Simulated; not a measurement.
# Transmission past a defect: (2,2) C nanotube, divacancy of C and C

Wanted: the relaxed defect and the transmission past it, beside the channels of the perfect wire.

Calculated with an electronic-structure code; DFT PBE, plane waves, PAW; relaxation of a wire's period, in the first sound run; inputs show where later runs differ.

## (1) The structure

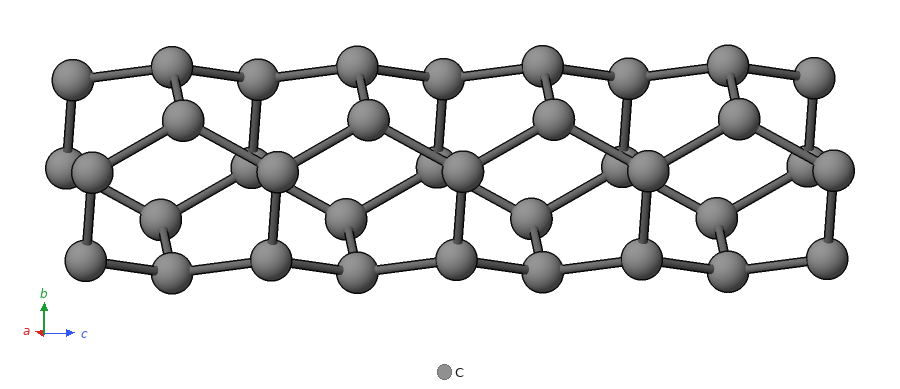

The cell as given, from the side, with the c axis across the page (carbon grey). 1×1×4 cells are drawn. Some periodic images of atoms are drawn too.

The cell holds 8 atoms: 8 C. Cell: a = 9.512 Å, b = 9.512 Å, c = 2.460 Å, α = 90.0°, β = 90.0°, γ = 90.0°. Vacuum lies along a and b. The structure's axis is c.

## (2) The relaxed wire

Band widths follow the bond lengths, so the wire is relaxed first. The atoms and the third cell vector are free; the box across stays fixed as vacuum. A Fermi-Dirac smearing is set since the result may be a metal. The pressure printed is a third of the stress's trace over the whole box, vacuum included; only the stress along the axis is relaxed.

input.yaml

```yaml
crystal:
  lattice:
    - [9.512, 0.0, 0.0]
    - [0.0, 9.512, 0.0]
    - [0.0, 0.0, 2.4595121467]
  atoms:
    - { symbol: C, position: [0.571278403, 0.623457807, 0.0] }
    - { symbol: C, position: [0.642556795, 0.500000012, 0.0] }
    - { symbol: C, position: [0.376542217, 0.571278403, 0.5] }
    - { symbol: C, position: [0.500000012, 0.642556795, 0.5] }
    - { symbol: C, position: [0.500000012, 0.35744323, 0.5] }
    - { symbol: C, position: [0.623457807, 0.428721621, 0.5] }
    - { symbol: C, position: [0.35744323, 0.500000012, 0.0] }
    - { symbol: C, position: [0.428721621, 0.376542217, 0.0] }
kpoints:
  mp_grid: { grid: [1, 1, 33] }
scf:
  occupations: { method: fermi_dirac, width: 0.05 }
hamiltonian:
  xc: pbe
relax:
  cell: { fix: [a, b, alpha, beta, gamma] }
  max_steps: 60
```

Run with:

```sh
$ dft run input.yaml --threads 8 --pin off --max-ram 16384MiB --backend cpu --events-out ev --progress --plain --runs-dir out
```

Numbers of over 12 decimals in the logs are rounded to 6 here.

Log:

```text
Engine: dft, aarch64-unknown-linux-gnu
Pseudopotentials: kind: paw
Pseudopotential: C, paw, valence charge 4, recommended cutoff 420 eV (normal), C.paw
Functional definition: PBE
  parameter kappa = 0.804
  parameter beta = 0.066725
  exchange = pbe_x(kappa = kappa, mu = beta*pi^2/3)
  correlation = pbe_c(beta = beta)
Crystal: 8 atoms, lattice volume = 222.532 Å³
Basis set: ecut = 420 eV, 4313 PW (Γ), exchange–correlation on 128×128×36 points (8 copies of the dense FFT grid, shifted against one another)
Bands: 24, of which v1, the nominal top of the filled ones, is band 16 counted from 1 (15 counted from 0)
Symmetry: 8 space group operations
Space group: P42/m (ITA 84), of the structure as read, at distance tolerance 6.1e-5 Å
k-points: 17 of 33
Non-local potential: C, projectors of the file, l = 0: 2, l = 1: 2, l = 2: 1
PAW form: soft (Blöchl's): semilocal exchange-correlation on the pseudo side does not see the compensation charge
PAW one-centre angular grid: C, 110 points (default); XC on 64 Gauss nodes
Initial density: superposition of atomic densities (neutral atoms: chi_scale 0, normalization atom), corrected by the library's trained network
Initial wavefunctions: pseudopotential atomic-orbital guess
Functional: x = pbe(κ = 0.804, μ = 0.219515), c = pbe(β = 0.066725)
SCF iter   1: F=—  HF=-1997.910842 eV  |F-HF|=—  |Δ(HF+E_count)|=         —  Δρ=7.48e-3  dr2=6.67e-2  ethr=1.77e-3  ⟨swp⟩=8.4  Hψ=2596  notcnv=0  defer=2
preconditioner: auto → LDOS  [metal: Δε(μ)=0.048 eV  Ē_g=13.894 eV  σ=0.050 eV  W_gap=0.23  n_scr=24 (ndim 8)  ℏωp=14.1 eV  f_vac=0.648  D(μ)=4.13/eV (n_scr^D=20)  β→1.0]
SCF iter   2: F=—  HF=-1997.931699 eV  |F-HF|=—  |Δ(HF+E_count)|=   2.09e-2  Δρ=1.84e-3  dr2=6.65e-3  ethr=2.08e-4  ⟨swp⟩=3.9  Hψ=984  notcnv=0  defer=43
SCF iter   3: F=—  HF=-1997.931916 eV  |F-HF|=—  |Δ(HF+E_count)|=   2.17e-4  Δρ=9.83e-4  dr2=4.31e-3  ethr=2.08e-5  ⟨swp⟩=2.3  Hψ=732  notcnv=0  defer=43
SCF iter   4: F=—  HF=-1997.931031 eV  |F-HF|=—  |Δ(HF+E_count)|=   8.85e-4  Δρ=3.49e-4  dr2=3.02e-4  ethr=1.35e-5  ⟨swp⟩=2.2  Hψ=597  notcnv=0  defer=43
SCF iter   5: F=—  HF=-1997.931024 eV  |F-HF|=—  |Δ(HF+E_count)|=   6.82e-6  Δρ=1.18e-4  dr2=5.83e-5  ethr=9.45e-7  ⟨swp⟩=2.5  Hψ=656  notcnv=0  defer=43
SCF iter   6: F=—  HF=-1997.931209 eV  |F-HF|=—  |Δ(HF+E_count)|=   1.85e-4  Δρ=2.31e-5  dr2=2.00e-6  ethr=1.82e-7  ⟨swp⟩=2.4  Hψ=642  notcnv=0  defer=43
SCF iter   7: F=-1997.931209 eV  HF=-1997.931209 eV  |F-HF|=3.82e-8  |Δ(HF+E_count)|=   1.36e-7  Δρ=3.46e-6  dr2=4.25e-8  ethr=3.13e-10  ⟨swp⟩=4.0  Hψ=1907  notcnv=0
SCF 1 converged in 7 iterations: F = -1997.931209 eV  dr2 = 4.25e-8
  greatest PAW one-centre occupation: 0.686 electrons in one spin orbital (limit 2), on the C atom at site 6 (counted from 0), in its partial waves of l = 0
relax step   1: F+E_penalty+E_count = -1997.93120887 eV  Δ(F+E_penalty+E_count) = +0.000e0 eV  max|allowed force component| = 2.184e0 eV/Å  Δτ_max = 0.0000 Å  P = +11.259 GPa  Ω = 222.532 Å³  fix = [a, b, alpha, beta, gamma]  reactions: a +8.410, b +8.410 GPa  (7 SCF iters, dr2 threshold 1.00e-7 eV, accepted)
Crystal: 8 atoms, lattice volume = 228.277 Å³
Basis set: ecut = 420 eV, 4441 PW (Γ), exchange–correlation on 128×128×36 points (8 copies of the dense FFT grid, shifted against one another)
Initial density: handed on by an earlier stage of this run
Initial wavefunctions: those handed on with the density
iter 1 solved again at ethr=1.44e-3 eV; its pass at ethr=3.10e-3 eV (dr2=4.61e-1 eV) is discarded
SCF iter   1: F=—  HF=-1998.874471 eV  |F-HF|=—  |Δ(HF+E_count)|=         —  Δρ=1.24e-2  dr2=4.40e-1  ethr=1.44e-3  ⟨swp⟩=1.2  Hψ=2217  notcnv=0
preconditioner: auto → LDOS  [metal: Δε(μ)=0.015 eV  Ē_g=13.067 eV  σ=0.050 eV  W_gap=0.07  n_scr=24 (ndim 8)  ℏωp=13.9 eV  f_vac=0.646  D(μ)=3.65/eV (n_scr^D=20)  β→1.0]
SCF iter   2: F=—  HF=-1998.802493 eV  |F-HF|=—  |Δ(HF+E_count)|=   7.20e-2  Δρ=8.65e-3  dr2=1.99e-1  ethr=1.38e-3  ⟨swp⟩=2.9  Hψ=801  notcnv=0
SCF iter   3: F=—  HF=-1998.761347 eV  |F-HF|=—  |Δ(HF+E_count)|=   4.11e-2  Δρ=1.80e-3  dr2=1.38e-2  ethr=6.22e-4  ⟨swp⟩=2.5  Hψ=791  notcnv=0  defer=24
SCF iter   4: F=—  HF=-1998.759846 eV  |F-HF|=—  |Δ(HF+E_count)|=   1.50e-3  Δρ=4.96e-4  dr2=1.28e-3  ethr=4.31e-5  ⟨swp⟩=2.1  Hψ=704  notcnv=0  defer=24
SCF iter   5: F=—  HF=-1998.759586 eV  |F-HF|=—  |Δ(HF+E_count)|=   2.60e-4  Δρ=1.01e-4  dr2=5.00e-5  ethr=4.00e-6  ⟨swp⟩=2.2  Hψ=741  notcnv=0  defer=24
SCF iter   6: F=—  HF=-1998.759751 eV  |F-HF|=—  |Δ(HF+E_count)|=   1.65e-4  Δρ=2.24e-5  dr2=1.73e-6  ethr=1.56e-7  ⟨swp⟩=2.2  Hψ=663  notcnv=0  defer=24
SCF iter   7: F=-1998.759752 eV  HF=-1998.759751 eV  |F-HF|=1.27e-7  |Δ(HF+E_count)|=   5.45e-7  Δρ=4.95e-6  dr2=2.55e-8  ethr=2.50e-9  ⟨swp⟩=5.0  Hψ=1521  notcnv=0
SCF 2 converged in 7 iterations: F = -1998.759752 eV  dr2 = 2.55e-8
  greatest PAW one-centre occupation: 0.670 electrons in one spin orbital (limit 2), on the C atom at site 7 (counted from 0), in its partial waves of l = 0
relax step   2: F+E_penalty+E_count = -1998.75975153 eV  Δ(F+E_penalty+E_count) = -8.285e-1 eV  max|allowed force component| = 8.440e-1 eV/Å  Δτ_max = 0.0356 Å  P = +4.146 GPa  Ω = 228.277 Å³  energy of the carried Pulay correction = -5.774e-3 eV  fix = [a, b, alpha, beta, gamma]  reactions: a +2.988, b +2.988 GPa  (7 SCF iters, dr2 threshold 8.00e-7 eV, accepted)
Crystal: 8 atoms, lattice volume = 231.638 Å³
Basis set: ecut = 420 eV, 4537 PW (Γ), exchange–correlation on 128×128×36 points (8 copies of the dense FFT grid, shifted against one another)
iter 1 solved again at ethr=3.68e-4 eV; its pass at ethr=3.10e-3 eV (dr2=1.18e-1 eV) is discarded
SCF iter   1: F=—  HF=-1998.949224 eV  |F-HF|=—  |Δ(HF+E_count)|=         —  Δρ=6.41e-3  dr2=1.14e-1  ethr=3.68e-4  ⟨swp⟩=1.8  Hψ=2060  notcnv=0
preconditioner: auto → LDOS  [metal: Δε(μ)=0.026 eV  Ē_g=12.954 eV  σ=0.050 eV  W_gap=0.13  n_scr=24 (ndim 8)  ℏωp=13.8 eV  f_vac=0.642  D(μ)=4.26/eV (n_scr^D=20)  β→1.0]
SCF iter   2: F=—  HF=-1998.931478 eV  |F-HF|=—  |Δ(HF+E_count)|=   1.77e-2  Δρ=4.67e-3  dr2=5.98e-2  ethr=3.55e-4  ⟨swp⟩=3.2  Hψ=838  notcnv=0
SCF iter   3: F=—  HF=-1998.919719 eV  |F-HF|=—  |Δ(HF+E_count)|=   1.18e-2  Δρ=9.62e-4  dr2=3.87e-3  ethr=1.87e-4  ⟨swp⟩=2.3  Hψ=740  notcnv=0
SCF iter   4: F=—  HF=-1998.919313 eV  |F-HF|=—  |Δ(HF+E_count)|=   4.05e-4  Δρ=2.79e-4  dr2=3.76e-4  ethr=1.21e-5  ⟨swp⟩=2.1  Hψ=759  notcnv=0
SCF iter   5: F=—  HF=-1998.919458 eV  |F-HF|=—  |Δ(HF+E_count)|=   1.45e-4  Δρ=5.96e-5  dr2=2.05e-5  ethr=1.18e-6  ⟨swp⟩=2.2  Hψ=816  notcnv=0  defer=1
[...]
relax step  29: F+E_penalty+E_count = -1998.93764846 eV  Δ(F+E_penalty+E_count) = +4.028e-4 eV  max|allowed force component| = 6.191e-2 eV/Å  Δτ_max = 0.0734 Å  P = -0.284 GPa  Ω = 233.449 Å³  energy of the carried Pulay correction = -1.085e-2 eV  fix = [a, b, alpha, beta, gamma]  (9 SCF iters, rejected (line search))
relax step  30: F+E_penalty+E_count = -1998.93824572 eV  Δ(F+E_penalty+E_count) = -1.945e-4 eV  max|allowed force component| = 1.010e-2 eV/Å  Δτ_max = 0.0306 Å  P = -0.001 GPa  Ω = 233.315 Å³  energy of the carried Pulay correction = -1.072e-2 eV  fix = [a, b, alpha, beta, gamma]  reactions: a -0.030, b -0.030 GPa  (9 SCF iters, accepted)
relax step  31: F+E_penalty+E_count = -1998.93823144 eV  Δ(F+E_penalty+E_count) = +1.428e-5 eV  max|allowed force component| = 2.691e-2 eV/Å  Δτ_max = 0.0365 Å  P = -0.140 GPa  Ω = 233.402 Å³  energy of the carried Pulay correction = -1.080e-2 eV  fix = [a, b, alpha, beta, gamma]  reactions: a -0.156, b -0.156 GPa  (8 SCF iters, dr2 threshold 7.86e-9 eV, accepted)
relax step  32: F+E_penalty+E_count = -1998.93842139 eV  Δ(F+E_penalty+E_count) = -1.899e-4 eV  max|allowed force component| = 1.163e-2 eV/Å  Δτ_max = 0.0031 Å  P = -0.059 GPa  Ω = 233.319 Å³  energy of the carried Pulay correction = -1.072e-2 eV  fix = [a, b, alpha, beta, gamma]  reactions: a -0.089, b -0.089 GPa  (6 SCF iters, dr2 threshold 4.52e-8 eV, accepted)
relax step  33: F+E_penalty+E_count = -1998.93840624 eV  Δ(F+E_penalty+E_count) = +1.514e-5 eV  max|allowed force component| = 1.409e-3 eV/Å  Δτ_max = 0.0046 Å  P = -0.043 GPa  Ω = 233.365 Å³  energy of the carried Pulay correction = -1.077e-2 eV  fix = [a, b, alpha, beta, gamma]  reactions: a -0.062, b -0.062 GPa  (6 SCF iters, dr2 threshold 8.45e-9 eV, accepted)
relax step  34: F+E_penalty+E_count = -1998.95610593 eV  Δ(F+E_penalty+E_count) = -1.770e-2 eV  max|allowed force component| = 7.126e-3 eV/Å  Δτ_max = 0.0000 Å  P = +0.076 GPa  Ω = 233.365 Å³  fix = [a, b, alpha, beta, gamma]  reactions: a +0.009, b +0.009 GPa  stress off target by 2.12e-1 GPa on what of the cell is left free  SCF on the basis re-selected at this cell (its energy is not comparable with the rows above)  (6 SCF iters)
relax step  35: F+E_penalty+E_count = -1998.95598616 eV  Δ(F+E_penalty+E_count) = +1.198e-4 eV  max|allowed force component| = 2.069e-2 eV/Å  Δτ_max = 0.0491 Å  P = -0.088 GPa  Ω = 233.666 Å³  energy of the carried Pulay correction = -3.355e-4 eV  fix = [a, b, alpha, beta, gamma]  reactions: a -0.090, b -0.090 GPa  (7 SCF iters, dr2 threshold 1.12e-7 eV, accepted)
relax step  36: F+E_penalty+E_count = -1998.95594704 eV  Δ(F+E_penalty+E_count) = +3.912e-5 eV  max|allowed force component| = 1.169e-2 eV/Å  Δτ_max = 0.0285 Å  P = +0.015 GPa  Ω = 233.709 Å³  energy of the carried Pulay correction = -3.834e-4 eV  fix = [a, b, alpha, beta, gamma]  reactions: a +0.031, b +0.031 GPa  (7 SCF iters, dr2 threshold 2.67e-8 eV, accepted)
relax step  37: F+E_penalty+E_count = -1998.95607064 eV  Δ(F+E_penalty+E_count) = -1.236e-4 eV  max|allowed force component| = 3.636e-3 eV/Å  Δτ_max = 0.0131 Å  P = -0.005 GPa  Ω = 233.647 Å³  energy of the carried Pulay correction = -3.140e-4 eV  fix = [a, b, alpha, beta, gamma]  reactions: a -0.007, b -0.007 GPa  (7 SCF iters, dr2 threshold 8.54e-9 eV, accepted)
iter 1 solved again at ethr=1.23e-7 eV; its pass at ethr=3.10e-3 eV (dr2=3.95e-5 eV) is discarded
SCF iter   1: F=—  HF=-1998.956084 eV  |F-HF|=—  |Δ(HF+E_count)|=         —  Δρ=4.55e-6  dr2=6.97e-9  ethr=1.23e-7  ⟨swp⟩=4.2  Hψ=3843  notcnv=0
eigensolver tolerance schedule: the retry pair's looser diagonalisation over-reported the residual by 5665.82 of it (diagonalisation noise at 0.29 of the residual, at the tolerance the schedule requests for it); recorded, not acted on — ethr = c·dr2/N_el stays at c = 1.0e-1
preconditioner: auto → LDOS  [metal: Δε(μ)=0.027 eV  Ē_g=13.026 eV  σ=0.050 eV  W_gap=0.13  n_scr=24 (ndim 8)  ℏωp=13.7 eV  f_vac=0.641  D(μ)=3.46/eV (n_scr^D=20)  β→1.0]
SCF iter   2: F=—  HF=-1998.956286 eV  |F-HF|=—  |Δ(HF+E_count)|=   2.02e-4  Δρ=1.10e-6  dr2=1.33e-9  ethr=2.18e-11  ⟨swp⟩=3.6  Hψ=1004  notcnv=0
SCF iter   3: F=—  HF=-1998.956286 eV  |F-HF|=—  |Δ(HF+E_count)|=   1.54e-9  Δρ=3.51e-7  dr2=1.42e-10  ethr=4.17e-12  ⟨swp⟩=2.1  Hψ=682  notcnv=0
SCF iter   4: F=-1998.956286 eV  HF=-1998.956286 eV  |F-HF|=3.21e-11  |Δ(HF+E_count)|=  5.48e-10  Δρ=1.60e-7  dr2=7.61e-11  ethr=1.00e-12  ⟨swp⟩=5.0  Hψ=1485  notcnv=0
SCF 38 converged in 4 iterations: F = -1998.956286 eV  dr2 = 7.61e-11
relax step  38: F+E_penalty+E_count = -1998.95628565 eV  Δ(F+E_penalty+E_count) = -2.150e-4 eV  max|allowed force component| = 3.612e-3 eV/Å  Δτ_max = 0.0000 Å  P = -0.005 GPa  Ω = 233.647 Å³  fix = [a, b, alpha, beta, gamma]  reactions: a -0.008, b -0.008 GPa  stress off target by 2.99e-4 GPa on what of the cell is left free  SCF on the basis re-selected at this cell (its energy is not comparable with the rows above)  (4 SCF iters)
basis re-selected at this cell: Δ(F+E_penalty+E_count) = -2.150e-4 eV, ΔP = +0.000 GPa vs the last step (what re-selecting the basis moved, of the pressure what is left beyond the Pulay correction that the steps carried, after the strain that the cell walked since its last selection, with what the two solves' SCF thresholds leave and, on support functions, any second-order correction that the steps lacked; it is no m [...]
SCF converged after 4 iterations
Free energy (F): -1998.956286 eV
Harris-Foulkes:  -1998.956286 eV  (|F-HF|=3.21e-11)
Internal energy: -1998.929612 eV  (E = F + TS)
E sigma→0 (E₀):  -1998.942949 eV
Entropy (-TS):   -0.026674 eV (-3.334 meV/atom)
Fermi energy:    -0.938375 eV
--- Per-component energies (eV) ---
  E_band       = -319.327797
  E_kinetic    = 720.549902
  E_local      = -6283.096190  (includes V_loc(G=0)·N_el)
  E_nonlocal   = 216.835891
  E_hartree    = 2775.002820
  E_xc         = -380.327771
  E_vxc        = -470.708727  (∫ρ·V_xc dr)
  E_paw        = -793.539364  (= ΣΔE_a)
  E_vpaw       = -52.914028  (= ΣTr[D̂ρ^β])
  E_aug_tail   = 0.000062  (compensation charges beyond the density's cutoff)
  E_ewald      = 1745.645038
  E_smearing   = -0.026674  (= −TS)
  E_closure    = 0.000000  (closes the sum)
  Σ components = -1998.956286   (vs F -1998.956286, Δ=0.00e0)
--- Forces (eV/Å), atoms counted from 1 ---
  atom   1  C      0.00087481     0.00108152     0.00000000
  atom   2  C     -0.00361247     0.00065358     0.00000000
  atom   3  C     -0.00108152     0.00087481     0.00000000
  atom   4  C     -0.00065358    -0.00361247     0.00000000
  atom   5  C      0.00065358     0.00361247     0.00000000
  atom   6  C      0.00108152    -0.00087481     0.00000000
  atom   7  C      0.00361247    -0.00065358     0.00000000
  atom   8  C     -0.00087481    -0.00108152     0.00000000
  max |Σ_I F_I| component: 2.17e-19 eV/Å
--- Stress (GPa, compression-positive) ---
       -0.007841      -0.000000       0.000000
        0.000000      -0.007841       0.000000
        0.000000       0.000000      -0.000299
  P = ⅓ Tr σ = -0.0053 GPa (-0.053 kbar)
--- Relaxed structure (36 steps of the walk, 30 accepted, 2 SCFs on fresh bases) ---
  F+E_penalty+E_count = -1998.95628565 eV   max|allowed force component| = 3.612e-3 eV/Å   (the final SCF, on the basis selected at the relaxed cell)
  cell:  # Å, volume = 233.6468 Å³
    - [9.512, 0, 0.0]
    - [0, 9.512, 0.0]
    - [0.0, 0.0, 2.582356]
  atoms:
    - { symbol: C, position: [0.623207, 0.582077, 0.0] }
    - { symbol: C, position: [0.634051, 0.436873, 0.0] }
    - { symbol: C, position: [0.417923, 0.623207, 0.5] }
    - { symbol: C, position: [0.563127, 0.634051, 0.5] }
    - { symbol: C, position: [0.436873, 0.365949, 0.5] }
    - { symbol: C, position: [0.582077, 0.376793, 0.5] }
    - { symbol: C, position: [0.365949, 0.563127, 0.0] }
    - { symbol: C, position: [0.376793, 0.417923, 0.0] }
```

Run time: 23 s. Hardware: 8 threads of Arm Neoverse V2, shared host; peak memory 0.66 GiB; 2.7 min of CPU time.

Step by step (22 of 38):

| step | energy less that of the first step (eV) | largest force component (eV/Å) | pressure (GPa) | volume (Å³) |
| --- | --- | --- | --- | --- |
| 1 | 0.0000 | 2.1842 | 11.26 | 222.53 |
| 3 | -0.9882 | 0.2639 | 0.54 | 231.64 |
| 5 | -0.9963 | 0.0970 | -0.10 | 234.06 |
| 6 | -0.9991 | 0.0163 | -0.04 | 233.39 |
| 8 | -1.0000 | 0.0105 | -0.03 | 233.34 |
| 10 | -1.0008 | 0.0352 | 0.09 | 233.18 |
| 12 | -1.0014 | 0.0137 | -0.03 | 233.44 |
| 13 | -1.0021 | 0.0408 | -0.18 | 233.45 |
| 15 | -1.0030 | 0.0357 | -0.14 | 233.33 |
| 17 | -1.0045 | 0.0459 | -0.18 | 233.32 |
| 19 | -1.0052 | 0.0396 | 0.03 | 233.40 |
| 20 | -1.0057 | 0.0581 | -0.26 | 233.34 |
| 22 | -1.0062 | 0.0125 | -0.06 | 233.35 |
| 24 | -0.9949 | 0.3431 | 0.77 | 232.59 |
| 26 | -1.0066 | 0.0138 | -0.05 | 233.33 |
| 27 | -1.0063 | 0.0685 | -0.28 | 233.31 |
| 29 | -1.0064 | 0.0619 | -0.28 | 233.45 |
| 31 | -1.0070 | 0.0269 | -0.14 | 233.40 |
| 33 | -1.0072 | 0.0014 | -0.04 | 233.37 |
| 34* | -1.0249 | 0.0071 | 0.08 | 233.37 |
| 36 | -1.0247 | 0.0117 | 0.01 | 233.71 |
| 38* | -1.0251 | 0.0036 | -0.01 | 233.65 |

Relaxation steps marked * repeat the geometry before them on a plane-wave basis chosen anew for their cell, so energy and pressure can jump there. Other such steps can lie between the rows shown. Relaxation steps 9, 11, 23, 24, 27, 29 were tried and not accepted.

Forces are held to the 8 operations that the run works with; a distortion that breaks them can't arise in this run.

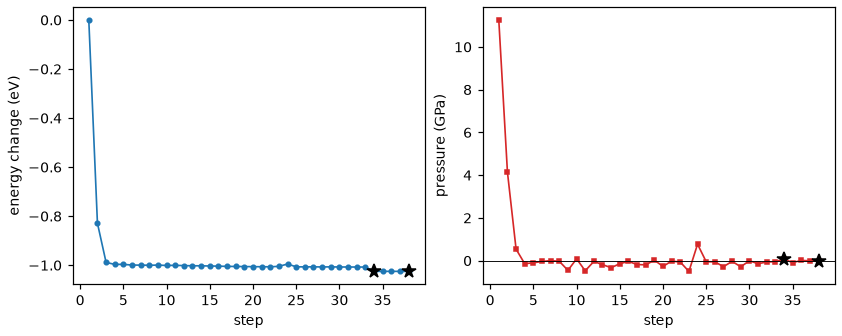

Energy and pressure along the relaxation. Stars mark steps on a basis chosen anew.

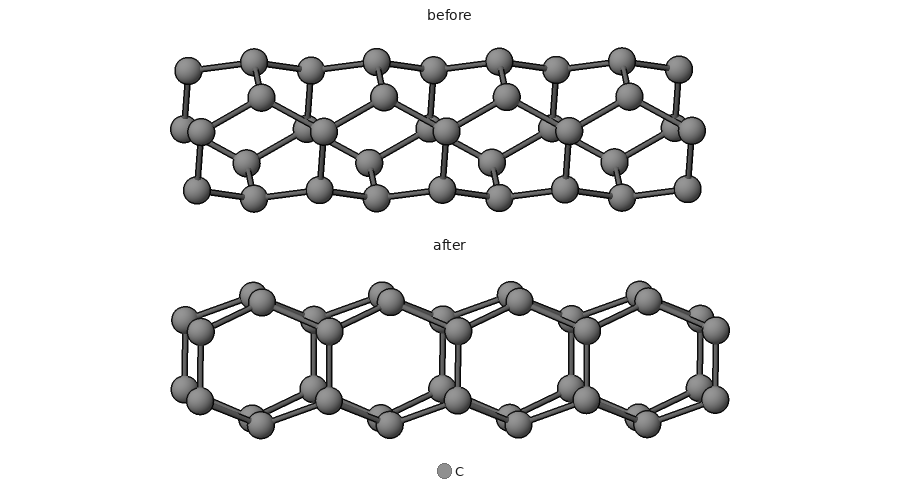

Before and after, at one scale.

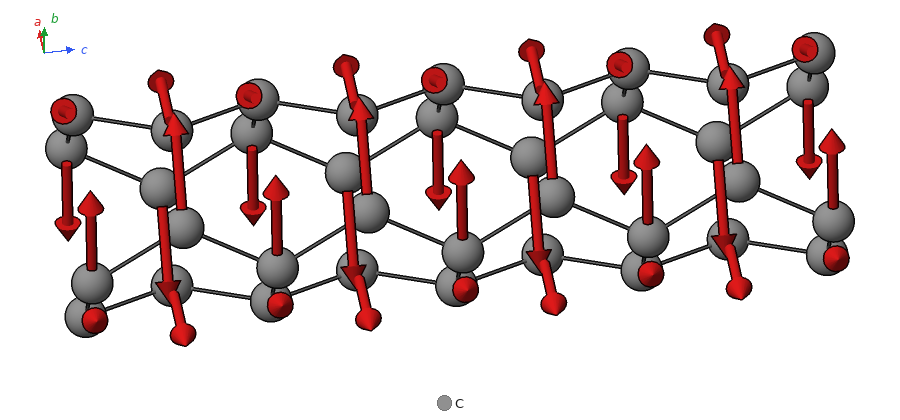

Displacements in the relaxation, exaggerated, measured against the changing cell; the longest in the cell stands for 0.63 Å. 1×1×4 cells are drawn. Some periodic images of atoms are drawn too.

| cell as run | before | after | change |
| --- | --- | --- | --- |
| c (Å) | 2.460 | 2.582 | +5.0 % |

The atoms that moved most (Å, along periodic axes as changes of fractional coordinates times the final cell, across vacuum about the mean position):

| atom | dx | dy | dz | length |
| --- | --- | --- | --- | --- |
| C3 | 0.394 | 0.494 | 0.000 | 0.632 |
| C1 | 0.494 | -0.394 | 0.000 | 0.632 |
| C8 | -0.494 | 0.394 | 0.000 | 0.632 |
| C6 | -0.394 | -0.494 | 0.000 | 0.632 |
| C4 | 0.600 | -0.081 | 0.000 | 0.606 |
| C7 | 0.081 | 0.600 | 0.000 | 0.606 |
| C2 | -0.081 | -0.600 | 0.000 | 0.606 |
| C5 | -0.600 | 0.081 | 0.000 | 0.606 |

Numbers from this step:

```yaml
energy_at_zero_smearing: -1998.9429 eV
cell_length_along_the_wire: 2.582 Å
```

The cell's length comes to 2.582 Å with spin left out.

(Continued in part 2 of 5.)

[Logs are printed without paths, hosts, clocks, repeated set-up lines and the standing remarks that a program may print on its own settings, such as how far it seeks lower states.]

[Hosts, paths, dates, database ids (printed as entryN), source tags and the programs' standing remarks are cut or masked in the printed files.]
